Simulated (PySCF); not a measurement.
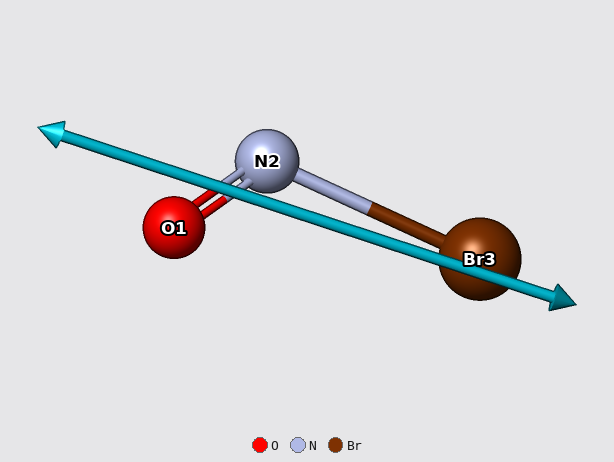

The double arrow shows the direction of the transition dipole to excited singlet state 6 (its length means nothing). Computed geometry: GFN2-xTB optimisation. No frequency run is at hand to confirm it as a minimum. Level of theory: TDDFT ωB97X-D/def2-SVPD, vertical, gas phase, core orbitals frozen in the response (PySCF 2.14.0).

Question. How is the transition polarised?

Answer. In the molecular plane, nearly parallel to the N2–Br3 bond.

Question. Give its energy, strength and character.

Answer. 6.34 eV (196 nm), oscillator strength 0.47, mainly HOMO → LUMO+1 (weight 0.53); transition dipole 4.42 D.

The geometry is semi-empirical. Around Br such bond lengths and angles can be off by a tenth of an ångström or more and by several degrees, and values that hang on the shape move with them.

Cost: the TDDFT wB97X-D/def2-SVPD run behind this (3 atoms in its input) took 2.9 s of wall time on one thread (processor not recorded).
